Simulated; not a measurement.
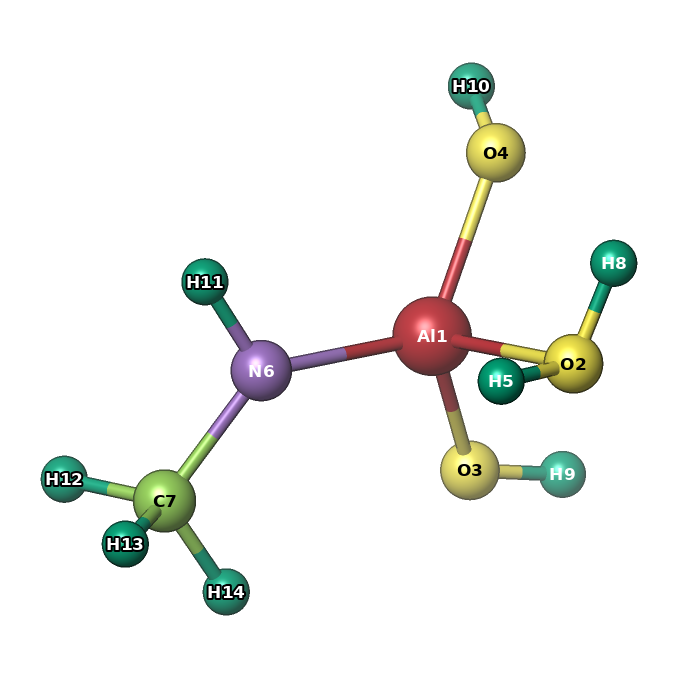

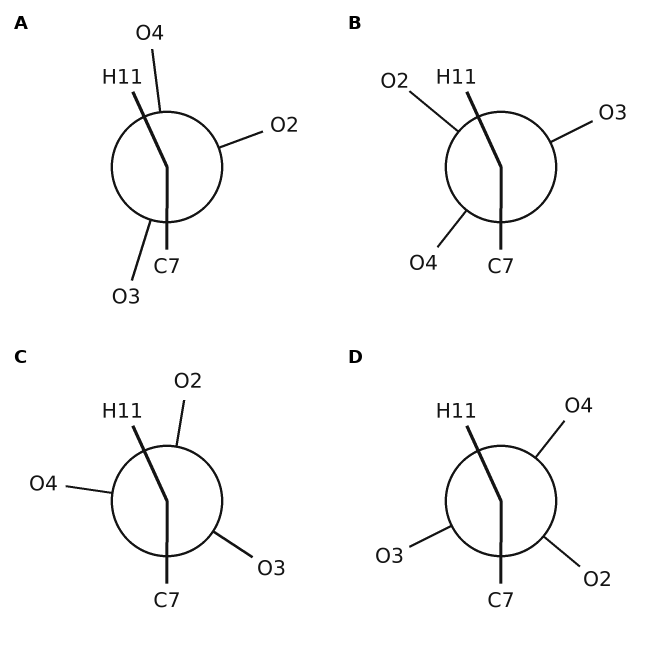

Depth is shown by fading: the farther an atom, the more it takes the colour of the background. Bonds that would overlap in a projection are set slightly apart. Computed geometry: PBE0-D4/def2-TZVP optimisation.

Question: Which Newman projection shows the view along N6–Al1, with N6 in front?

Answer: A. The torsion angle C7–N6–Al1–O2 is −110°, anticlinal.

Run time: the PBE0-D4/def2-TZVP run behind this (14 atoms in its input) took 89 s on 8 threads of Intel Xeon at 2.5 GHz. The host was shared, so the time is rough. The program was a development build.
